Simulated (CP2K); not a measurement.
# PBE/TZV2P-MOLOPT-PBE-GTH (core potential) run of C4H4N2 (pyrazine)

What is the energy change on altering one bond length of C4H4N2 (pyrazine) at PBE/TZV2P-MOLOPT-PBE-GTH (core potential)? 

Program for the calculation: CP2K 2026.2.

1 further run of the same task is left out (set aside as unsound or not needed).

## Step 1: The system as given

C4H4N2 has 10 atoms, charge 0, and is taken as a singlet. SMILES: `c1cnccn1`. Geometry: relaxed at PBE0-D4/def2-TZVP.

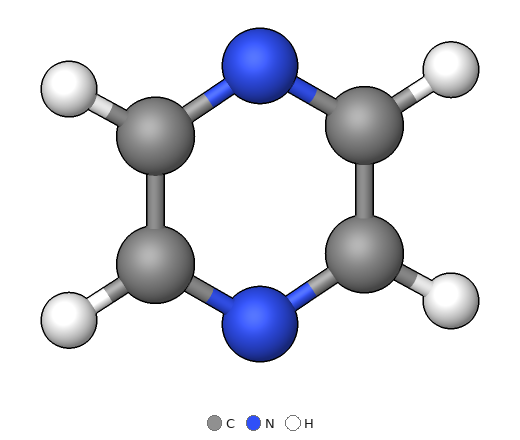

Viewed from a chosen angle; carbon grey, nitrogen blue, hydrogen white.

## Step 2: A single-point energy at PBE/TZV2P-MOLOPT-PBE-GTH (core potential)

File molecule.inp:

```
&GLOBAL
  PROJECT molecule
  RUN_TYPE ENERGY
  PRINT_LEVEL MEDIUM
&END GLOBAL

&FORCE_EVAL
  METHOD Quickstep
  &DFT
    BASIS_SET_FILE_NAME BASIS_MOLOPT_UZH
    POTENTIAL_FILE_NAME POTENTIAL_UZH
    &QS
      METHOD GPW
      EPS_DEFAULT 1.0E-10
    &END QS
    &MGRID
      CUTOFF 400
      REL_CUTOFF 50
      NGRIDS 4
    &END MGRID
    &POISSON
      PERIODIC NONE
      POISSON_SOLVER MULTIPOLE
    &END POISSON
    ! SCF settings
    &SCF
      SCF_GUESS ATOMIC
      EPS_SCF 1.0E-06
      MAX_SCF 80
      ADDED_MOS 3
      &DIAGONALIZATION
        ALGORITHM STANDARD
      &END DIAGONALIZATION
      &MIXING
        METHOD DIRECT_P_MIXING
        ALPHA 0.4
      &END MIXING
    &END SCF
    ! functional
    &XC
      &XC_FUNCTIONAL PBE
      &END XC_FUNCTIONAL
    &END XC
    &PRINT
      &MOMENTS
        PERIODIC F
        REFERENCE COM
        MAX_MOMENT 1
      &END MOMENTS
      &MO ON
        ENERGIES T
        OCCUPATION_NUMBERS T
        NDIGITS 6
        &EACH
          QS_SCF 0
        &END EACH
        ADD_LAST NUMERIC
      &END MO
      &HIRSHFELD OFF
      &END HIRSHFELD
    &END PRINT
  &END DFT
  ! atoms, cell and kinds
  &SUBSYS
    ! box in angstrom
    &CELL
      ABC 9 11.4 9.9
      PERIODIC NONE
    &END CELL
    &COORD
      SCALED T
      C    0.55202778   0.41731579   0.41914646
      C    0.44367222   0.39368421   0.51518687
      N    0.39100556   0.47622807   0.59661111
      C    0.44796111   0.58268421   0.58085354
      C    0.55631667   0.60631579   0.48482323
      N    0.60899444   0.52377193   0.40339899
      H    0.59367222   0.34846491   0.35343939
      H    0.39847222   0.30588596   0.52645960
      H    0.40631667   0.65153509   0.64656061
      H    0.60151667   0.69411404   0.47354040
    &END COORD
    &KIND C
      BASIS_SET TZV2P-MOLOPT-PBE-GTH-q4
      POTENTIAL GTH-PBE-q4
    &END KIND
    &KIND N
      BASIS_SET TZV2P-MOLOPT-PBE-GTH-q5
      POTENTIAL GTH-PBE-q5
    &END KIND
    &KIND H
      BASIS_SET TZV2P-MOLOPT-PBE-GTH-q1
      POTENTIAL GTH-PBE-q1
    &END KIND
  &END SUBSYS
&END FORCE_EVAL
```

Run with:

```bash
$ OMP_NUM_THREADS=1 cp2k.psmp molecule.inp > molecule.out
```

The log of the run:

```text
CP2K| version string:                                       CP2K version 2026.2
 CP2K| Input file name                                              molecule.inp

 GLOBAL| Basis set file name                                    BASIS_MOLOPT_UZH
 GLOBAL| Potential file name                                       POTENTIAL_UZH
 GLOBAL| Coordinate file name                                      __STD_INPUT__
 GLOBAL| Method name                                                        CP2K
 GLOBAL| Project name                                                   molecule
 GLOBAL| Run type                                                         ENERGY
 GLOBAL| FFT library                                                       FFTW3
 GLOBAL| Diagonalization library                                       ScaLAPACK
 GLOBAL| Global print level                                               MEDIUM
 GLOBAL| Total number of message passing processes                             1
 GLOBAL| Number of threads for this process                                    1
 GLOBAL| CPU model name                                                  UNKNOWN

 CELL| Volume [angstrom^3]:                                          1015.740000
 CELL| Vector a [angstrom]:       9.000     0.000     0.000   |a| =     9.000000
 CELL| Vector b [angstrom]:       0.000    11.400     0.000   |b| =    11.400000
 CELL| Vector c [angstrom]:       0.000     0.000     9.900   |c| =     9.900000
 CELL| Angle (b,c), alpha [degree]:                                    90.000000
 CELL| Angle (a,c), beta  [degree]:                                    90.000000
 CELL| Angle (a,b), gamma [degree]:                                    90.000000
 CELL| Numerically orthorhombic:                                             YES
 CELL| Periodicity                                                          NONE

 GENERATE|  Preliminary Number of Bonds generated:                             0
 GENERATE|  Achieved consistency in connectivity generation.

 PW_GRID| Information for grid number                                          1
 PW_GRID| Cutoff [a.u.]                                                     24.5
 PW_GRID| spherical cutoff:                                                   NO
 PW_GRID|   Bounds   1              0      49                Points:          50
 PW_GRID|   Bounds   2              0      49                Points:          50
 PW_GRID|   Bounds   3              0      49                Points:          50
 PW_GRID| Volume element (a.u.^3)  0.5484E-01     Volume (a.u.^3)      6854.5534
 PW_GRID| Grid span                                                    HALFSPACE

 DFT| Spin restricted Kohn-Sham (RKS) calculation                            RKS
 DFT| Multiplicity                                                             1
 DFT| Number of spin states                                                    1
 DFT| Charge                                                                   0
 DFT| Self-interaction correction (SIC)                                       NO
 DFT| Cutoffs: density                                              1.000000E-10
 DFT|          gradient                                             1.000000E-10
 DFT|          tau                                                  1.000000E-10
 DFT|          cutoff_smoothing_range                               0.000000E+00
 DFT| XC density smoothing                                                  NONE
 DFT| XC derivatives                                                          PW

 FUNCTIONAL| PBE:

 QS| Method:                                                                 GPW
 QS| Density plane wave grid type                        NON-SPHERICAL FULLSPACE
 QS| Number of grid levels:                                                    4
 QS| Density cutoff [a.u.]:                                                200.0
 QS| Multi grid cutoff [a.u.]: 1) grid level                               200.0
 QS|                           2) grid level                                66.7
 QS|                           3) grid level                                22.2
 QS|                           4) grid level                                 7.4
 QS| Grid level progression factor:                                          3.0
 QS| Relative density cutoff [a.u.]:                                        25.0
 QS| Interaction thresholds: eps_pgf_orb:                                1.0E-05
 QS|                         eps_filter_matrix:                          0.0E+00
 QS|                         eps_core_charge:                            1.0E-12
 QS|                         eps_rho_gspace:                             1.0E-10
 QS|                         eps_rho_rspace:                             1.0E-10
 QS|                         eps_gvg_rspace:                             1.0E-05
 QS|                         eps_ppl:                                    1.0E-02
 QS|                         eps_ppnl:                                   1.0E-07

 ATOMIC KIND INFORMATION

  1. Atomic kind: C                                     Number of atoms:       4

     Orbital Basis Set                                   TZV2P-MOLOPT-PBE-GTH-q4

       Number of orbital shell sets:                                           1
       Number of orbital shells:                                               9
       Number of primitive Cartesian functions:                                5
[... 128 lines left out ...]
  Step     Update method      Time    Convergence         Total energy    Change
[... 1 line left out ...]
  Decoupling Energy:                                              -0.0000003646
[... 1 line left out ...]
  Decoupling Energy:                                               0.0000158970
[... 1 line left out ...]
  Decoupling Energy:                                               0.0000213341
[... 1 line left out ...]
  Decoupling Energy:                                               0.0000281372
[... 1 line left out ...]
  Decoupling Energy:                                               0.0000304205
[... 1 line left out ...]
  Decoupling Energy:                                               0.0000308064
[... 1 line left out ...]
  Decoupling Energy:                                               0.0000305130
[... 1 line left out ...]
  Decoupling Energy:                                               0.0000290335
[... 1 line left out ...]
  Decoupling Energy:                                               0.0000291060
[... 1 line left out ...]
  Decoupling Energy:                                               0.0000290370
[... 1 line left out ...]
  Decoupling Energy:                                               0.0000290677
[... 1 line left out ...]
  Decoupling Energy:                                               0.0000290690
[... 1 line left out ...]
  Decoupling Energy:                                               0.0000290673
[... 1 line left out ...]
  Decoupling Energy:                                               0.0000290672
[... 1 line left out ...]
  Decoupling Energy:                                               0.0000290671
[... 2 lines left out ...]
  *** SCF run converged in    15 steps ***

  Electronic density on regular grids:        -30.0000000000        0.0000000000
  Core density on regular grids:               29.9999999980       -0.0000000020
  Total charge density on r-space grids:       -0.0000000020
  Total charge density g-space grids:          -0.0000000020

  Overlap energy of the core charge distribution:               0.00000238972880
  Self energy of the core charge distribution:               -108.64710232129669
  Core Hamiltonian energy:                                     33.35917327618913
  Hartree energy:                                              43.74344916399337
  Exchange-correlation energy:                                -13.44324320152474

  Total energy:                                               -44.98772069291012

 MO| EIGENVALUES AND OCCUPATION NUMBERS
 MO|
 MO|  Index      Eigenvalue [a.u.]        Eigenvalue [eV]             Occupation
 MO|      1              -0.914677             -24.889616               2.000000
 MO|      2              -0.842478             -22.924982               2.000000
 MO|      3              -0.716082             -19.485573               2.000000
[... 14 lines of this table left out ...]
 MO|     18               0.052060               1.416623               0.000000
 MO| Sum:                                                              30.000000
 MO| E(Fermi):           -0.210669 a.u.         -5.732590 eV
 MO| Band gap:            0.120384 a.u.          3.275822 eV

 !-----------------------------------------------------------------------------!
                     Mulliken Population Analysis

 #  Atom  Element  Kind  Atomic population                           Net charge
       1     C        1          3.648943                              0.351057
       2     C        1          3.649423                              0.350577
       3     N        2          5.621189                             -0.621189
[... 6 lines of this table left out ...]
      10     H        3          1.040250                             -0.040250
 # Total charge                             30.000000                 -0.000000

 !-----------------------------------------------------------------------------!

 ELECTRIC/MAGNETIC MOMENTS
  Reference Point [Bohr]              8.50370617     10.77143896      9.35420574
  Charges
    Electronic=    -30.00000000    Core=    30.00000000    Total=    -0.00000000
  Dipoles are based on the traditional operator.
  Dipole moment [Debye]
    X= -0.1588954E-03 Y= -0.8582813E-04 Z= -0.1292709E-03  Total=      0.0002221

 ENERGY| Total FORCE_EVAL ( QS ) energy [hartree]            -44.987720692910123

 MEMORY| Estimated peak process memory [MiB]                                 876

 -------------------------------------------------------------------------------
 ----                             MULTIGRID INFO                            ----
 -------------------------------------------------------------------------------
 count for grid        1:          31324          cutoff [a.u.]          200.00
 count for grid        2:          16101          cutoff [a.u.]           66.67
 count for grid        3:           7995          cutoff [a.u.]           22.22
 count for grid        4:           3865          cutoff [a.u.]            7.41
 total gridlevel count  :          59285

 -------------------------------------------------------------------------------
 -                                                                             -
 -                                T I M I N G                                  -
 -                                                                             -
 -------------------------------------------------------------------------------
 SUBROUTINE                       CALLS  ASD         SELF TIME        TOTAL TIME
                                MAXIMUM       AVERAGE  MAXIMUM  AVERAGE  MAXIMUM
 CP2K                                 1  1.0    0.065    0.065   23.362   23.362
 qs_energies                          1  2.0    0.000    0.000   22.840   22.840
 scf_env_do_scf                       1  3.0    0.000    0.000   22.376   22.376
 scf_env_do_scf_inner_loop           15  4.0    0.001    0.001   22.376   22.376
 qs_ks_update_qs_env                 15  5.0    0.000    0.000   18.687   18.687
 rebuild_ks_matrix                   15  6.0    0.000    0.000   18.686   18.686
 qs_ks_build_kohn_sham_matrix        15  7.0    0.002    0.002   18.685   18.685
 qs_vxc_create                       15  8.0    0.000    0.000   13.892   13.892
 xc_vxc_pw_create                    15  9.0    0.149    0.149   13.891   13.891
 fft_wrap_pw1pw2                    261 10.3    0.005    0.005   11.309   11.309
 fft_wrap_pw1pw2_200                168 11.8    0.080    0.080   10.945   10.945
 xc_rho_set_and_dset_create          15 10.0    0.100    0.100    8.825    8.825
 fft3d_s                            262 12.3    6.850    6.850    6.858    6.858
 xc_pw_derive                        90 11.0    0.001    0.001    6.473    6.473
 xc_functional_eval                  15 11.0    0.000    0.000    6.237    6.237
 -------------------------------------------------------------------------------

 -------------------------------------------------------------------------------
```

It took 24 s on 1 thread of Arm Neoverse V1, shared host; peak memory 0.85 GiB.

[end of part 1 of 2]
